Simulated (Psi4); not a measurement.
# Single-point calculation of C2H2S (charge +1)

- system: C2H2S, charge +1, multiplicity 2
- method: B3LYP/6-31G*, UKS (Psi4 1.11)

The geometry is that of the parent species in another charge or spin state. The geometry comes from this level: PBE0-D4/def2-TZVP.

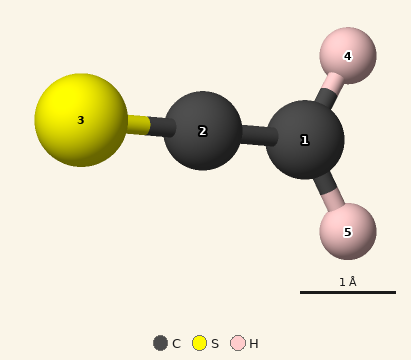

Fig. 1: The structure (ball-and-stick view, seen at a tilt; atoms are numbered from 1 in the order of the input). Bond lengths as drawn: C–C 1.30 Å, C–H 1.08 Å and C–S 1.55 Å.

## Input file (input.inp)
```
memory 2.2 GB

molecule {
  1 2
  C      0.548210    -0.249340     0.104130
  C     -0.620590     0.282310    -0.117960
  S     -2.011740     0.915010    -0.382210
  H      1.399960     0.016540    -0.510810
  H      0.684170    -0.964520     0.906870
  units angstrom
  symmetry c1
  no_reorient
  no_com
}

set reference uks
set puream false
set e_convergence 1e-09
set d_convergence 1e-08
set scf_type pk
set dft_radial_points 99
set dft_spherical_points 590
set maxiter 100

energy('b3lyp/6-31G*')
print_variables()
```

Command:
```bash
psi4 -n 1 input.inp input.out
```

## Output
```
Psi4 1.11 release

   => Loading Basis Set <=

    Name: 6-31G*
    Role: ORBITAL
    Keyword: BASIS

         ---------------------------------------------------------
                                   SCF
                              UKS Reference
                        1 Threads,   2098 MiB Core
         ---------------------------------------------------------

  ==> Geometry <==

    Molecular point group: c1
    Full point group: C1

    Geometry (in Angstrom), charge = 1, multiplicity = 2:

       Center              X                  Y                   Z               Mass
    ------------   -----------------  -----------------  -----------------  -----------------
         C            0.548210000000    -0.249340000000     0.104130000000    12.000000000000
         C           -0.620590000000     0.282310000000    -0.117960000000    12.000000000000
         S           -2.011740000000     0.915010000000    -0.382210000000    31.972071174400
         H            1.399960000000     0.016540000000    -0.510810000000     1.007825032230
         H            0.684170000000    -0.964520000000     0.906870000000     1.007825032230

  Running in c1 symmetry.

  Rotational constants: A =      9.60024  B =      0.09700  C =      0.09603 [cm^-1]
  Rotational constants: A = 287807.96018  B =   2908.13176  C =   2879.04073 [MHz]
  Nuclear repulsion =   79.173432669101587

  Charge       = 1
  Multiplicity = 2
  Electrons    = 29
  Nalpha       = 15
  Nbeta        = 14

  ==> Algorithm <==

  SCF Algorithm Type is PK.
  DIIS enabled.
  MOM disabled.
  Fractional occupation disabled.
  Guess Type is SAD.
  Energy threshold   = 1.00e-09
  Density threshold  = 1.00e-08
  Integral threshold = 1.00e-12

  ==> Primary Basis <==

  Basis Set: 6-31G*
    Blend: 6-31G*
    Number of shells: 24
    Number of basis functions: 53
    Number of Cartesian functions: 53
    Spherical Harmonics?: false
    Max angular momentum: 2

  ==> DFT Potential <==

   => LibXC <=

    Version 7.1.2

   => Composite Functional: B3LYP <=

    B3LYP Hyb-GGA Exchange-Correlation Functional

    Deriv               =              1
    GGA                 =           TRUE
    Meta                =          FALSE

    Exchange Hybrid     =           TRUE
    MP2 Hybrid          =          FALSE

   => Exchange Functionals <=

    0.0800   Slater exchange
    0.7200         Becke 88

   => Exact (HF) Exchange <=

    0.2000               HF

   => Correlation Functionals <=

    0.1900   Vosko, Wilk & Nusair (VWN5_RPA)
    0.8100   Lee, Yang & Parr

   => LibXC Density Thresholds  <==

    XC_HYB_GGA_XC_B3LYP:  1.00E-15

   => Molecular Quadrature <=

    Radial Scheme          =       TREUTLER
    Pruning Scheme         =           NONE
    Nuclear Scheme         =       TREUTLER

    Blocking Scheme        =         OCTREE
    BS radius alpha        =              1
    Pruning alpha          =              1
    Radial Points          =             99
    Spherical Points       =            590
    Total Points           =         275584
    Total Blocks           =           2071
    Max Points             =            256
    Max Functions          =             53
    Weights Tolerance      =       1.00E-15

  ==> Integral Setup <==

  Using in-core PK algorithm.
   Calculation information:
      Number of atoms:                   5
      Number of AO shells:              24
      Number of primitives:             65
      Number of atomic orbitals:        53
      Number of basis functions:        53

      Integral cutoff                 1.00e-12
      Number of threads:                 1

  Performing in-core PK
  Using 2049192 doubles for integral storage.
  We computed 43123 shell quartets total.
  Whereas there are 45150 unique shell quartets.

  ==> DiskJK: Disk-Based J/K Matrices <==

    J tasked:                  Yes
    K tasked:                  Yes
    wK tasked:                  No
    Memory [MiB]:             1197
    Schwarz Cutoff:          1E-12

  Cached 100.0% of DFT collocation blocks in 0.367 [GiB].

  Minimum eigenvalue in the overlap matrix is 3.4532889694E-03.
  Reciprocal condition number of the overlap matrix is 5.6179955144E-04.
    Using symmetric orthogonalization.

  ==> Pre-Iterations <==

  SCF Guess: Superposition of Atomic Densities via on-the-fly atomic UHF (no occupation information).

   -------------------------
    Irrep   Nso     Nmo
   -------------------------
     A         53      53
   -------------------------
    Total      53      53
   -------------------------

  ==> Iterations <==

                        Total Energy        Delta E     RMS |[F,P]|

   @UKS iter SAD:  -475.21419739569950   -4.75214e+02   0.00000e+00
   @UKS iter   1:  -475.08309719836876    1.31100e-01   9.59563e-03 ADIIS/DIIS
   @UKS iter   2:  -474.64691498725153    4.36182e-01   1.72575e-02 ADIIS/DIIS
   @UKS iter   3:  -475.22163345579423   -5.74718e-01   2.32661e-03 ADIIS/DIIS
   @UKS iter   4:  -475.22731144670263   -5.67799e-03   1.50973e-03 ADIIS/DIIS
   @UKS iter   5:  -475.23042817228668   -3.11673e-03   3.73571e-04 ADIIS/DIIS
   @UKS iter   6:  -475.23076885489502   -3.40683e-04   9.65139e-05 DIIS
   @UKS iter   7:  -475.23082588829254   -5.70334e-05   3.45636e-05 DIIS
   @UKS iter   8:  -475.23083557154513   -9.68325e-06   1.47907e-05 DIIS
   @UKS iter   9:  -475.23083728090938   -1.70936e-06   5.36890e-06 DIIS
   @UKS iter  10:  -475.23083765147283   -3.70563e-07   2.77422e-06 DIIS
   @UKS iter  11:  -475.23083770451376   -5.30409e-08   3.41053e-07 DIIS
   @UKS iter  12:  -475.23083770500205   -4.88285e-10   1.58674e-07 DIIS
   @UKS iter  13:  -475.23083770505531   -5.32623e-11   3.38649e-08 DIIS
   @UKS iter  14:  -475.23083770506008   -4.77485e-12   8.55809e-09 DIIS
  Energy and wave function converged.

  ==> Post-Iterations <==

   Electrons on quadrature grid:
      Nalpha   =   14.9999999684 ; deviation = -3.164e-08
      Nbeta    =   13.9999999702 ; deviation = -2.977e-08
      Ntotal   =   28.9999999386 ; deviation = -6.141e-08

   @Spin Contamination Metric:   2.015901151E-02
   @S^2 Expected:                7.500000000E-01
   @S^2 Observed:                7.701590115E-01
   @S   Expected:                5.000000000E-01
   @S   Observed:                5.000000000E-01

    Orbital Energies [Eh]
    ---------------------

    Alpha Occupied:

       1A    -89.208478     2A    -10.546659     3A    -10.498817
       4A     -8.267333     5A     -6.231806     6A     -6.228381
       7A     -6.225981     8A     -1.117627     9A     -1.028542
      10A     -0.793496    11A     -0.727213    12A     -0.711217
      13A     -0.646047    14A     -0.587777    15A     -0.526813

    Alpha Virtual:

      16A     -0.335541    17A     -0.259998    18A     -0.150910
      19A     -0.100633    20A     -0.031718    21A     -0.019236
      22A      0.102543    23A      0.116229    24A      0.120339
      25A      0.136859    26A      0.283851    27A      0.347682
      28A      0.374839    29A      0.385950    30A      0.398697
      31A      0.456210    32A      0.456772    33A      0.474684
      34A      0.542320    35A      0.608184    36A      0.681915
      37A      0.770958    38A      0.791117    39A      0.860217
      40A      0.969200    41A      1.228548    42A      1.262902
      43A      1.358479    44A      1.545028    45A      1.557440
      46A      1.874870    47A      1.955885    48A      2.152196
      49A      2.302608    50A      2.708699    51A      3.621544
      52A      3.842103    53A      4.106364

    Beta Occupied:

       1A    -89.204571     2A    -10.548876     3A    -10.490774
       4A     -8.263525     5A     -6.226148     6A     -6.222943
       7A     -6.219910     8A     -1.106753     9A     -1.005270
      10A     -0.783177    11A     -0.723133    12A     -0.699630
      13A     -0.612946    14A     -0.580984

    Beta Virtual:

      15A     -0.417966    16A     -0.335725    17A     -0.225555
      18A     -0.141727    19A     -0.093530    20A     -0.028829
      21A     -0.015160    22A      0.108646    23A      0.124936
      24A      0.136868    25A      0.141696    26A      0.307621
      27A      0.344656    28A      0.395481    29A      0.398533
      30A      0.403372    31A      0.481292    32A      0.494009
      33A      0.495374    34A      0.561898    35A      0.611266
      36A      0.689502    37A      0.774008    38A      0.794317
      39A      0.867782    40A      0.980082    41A      1.246487
      42A      1.287831    43A      1.355033    44A      1.557662
      45A      1.557752    46A      1.910460    47A      1.964597
      48A      2.171145    49A      2.305147    50A      2.710347
      51A      3.631253    52A      3.861198    53A      4.108144

    Final Occupation by Irrep:
              A
    DOCC [    14 ]
    SOCC [     1 ]
    NA   [    15 ]
    NB   [    14 ]

  @UKS Final Energy:  -475.23083770506008

   => Energetics <=

    Nuclear Repulsion Energy =             79.1734326691015866
    One-Electron Energy =                -801.5280034834485150
    Two-Electron Energy =                 276.8868848361303776
    DFT Exchange-Correlation Energy =     -29.7631517268435104
    Empirical Dispersion Energy =           0.0000000000000000
    VV10 Nonlocal Energy =                  0.0000000000000000
    Total Energy =                       -475.2308377050600825

  UHF NO Occupations:
  HONO-2 :   13  A 1.9985834
  HONO-1 :   14  A 1.9922112
  HONO-0 :   15  A 1.0000000
  LUNO+0 :   16  A 0.0077888
  LUNO+1 :   17  A 0.0014166
  LUNO+2 :   18  A 0.0003878
  LUNO+3 :   19  A 0.0003416

Computation Completed

Properties will be evaluated at   0.000000,   0.000000,   0.000000 [a0]

Properties computed using the SCF density matrix

 Multipole Moments:

 ------------------------------------------------------------------------------------
     Multipole            Electronic (a.u.)      Nuclear  (a.u.)        Total (a.u.)
 ------------------------------------------------------------------------------------

 L = 1.  Multiply by 2.5417464519 to convert [e a0] to [Debye]
 Dipole X            :         56.5792254          -57.7084375           -1.1292121
 Dipole Y            :        -25.7346906           26.2482959            0.5136053
 Dipole Z            :         10.7501939          -10.9647201           -0.2145262
 Magnitude           :                                                    1.2589408

 ------------------------------------------------------------------------------------

	total time  =         20 seconds =       0.33 minutes

  Variable Map:
  ----------------------------------------------------------------------------
  "CURRENT ENERGY"              =>    -475.230837705060
  "CURRENT REFERENCE ENERGY"    =>    -475.230837705060
  "DD SOLVATION ENERGY"         =>       0.000000000000
  "DFT FUNCTIONAL TOTAL ENERGY" =>    -475.230837705060
  "DFT TOTAL ENERGY"            =>    -475.230837705060
  "DFT VV10 ENERGY"             =>       0.000000000000
  "DFT XC ENERGY"               =>     -29.763151726844
  "GRID ELECTRONS ALPHA"        =>      14.999999968362
  "GRID ELECTRONS BETA"         =>      13.999999970225
  "GRID ELECTRONS TOTAL"        =>      28.999999938587
  "NUCLEAR REPULSION ENERGY"    =>      79.173432669102
  "ONE-ELECTRON ENERGY"         =>    -801.528003483449
  "PCM POLARIZATION ENERGY"     =>       0.000000000000
  "PE ENERGY"                   =>       0.000000000000
  "SCF ITERATION ENERGY"        =>    -475.230837705060
  "SCF ITERATIONS"              =>      14.000000000000
  "SCF TOTAL ENERGY"            =>    -475.230837705060
  "TWO-ELECTRON ENERGY"         =>     276.886884836130
  "XC GRID RADIAL POINTS"       =>      99.000000000000
  "XC GRID SPHERICAL POINTS"    =>     590.000000000000
  "XC GRID TOTAL POINTS"        =>  275584.000000000000

  Array Variable Map:
  ----------------------------------------------------------------------------
  "CURRENT DIPOLE"              =>      -1.129212147190 ... -0.214526206251 1 by 3
  "SCF DIPOLE"                  =>      -1.129212147190 ... -0.214526206251 1 by 3
  "SCF TOTAL ENERGIES"          =>    -475.214197395700 ... -475.230837705060 1 by 15

    Psi4 run time: 0:00:19.93
```

## Summary

- outcome: converged
- total energy: −475.230838 hartree
- basis functions: 53
- ⟨S²⟩: 0.770
- hardware: 1 thread of AMD EPYC (Zen 3), 32 GiB of memory available, shared host
- wall time: 23 s
- peak memory: 0.6 GiB
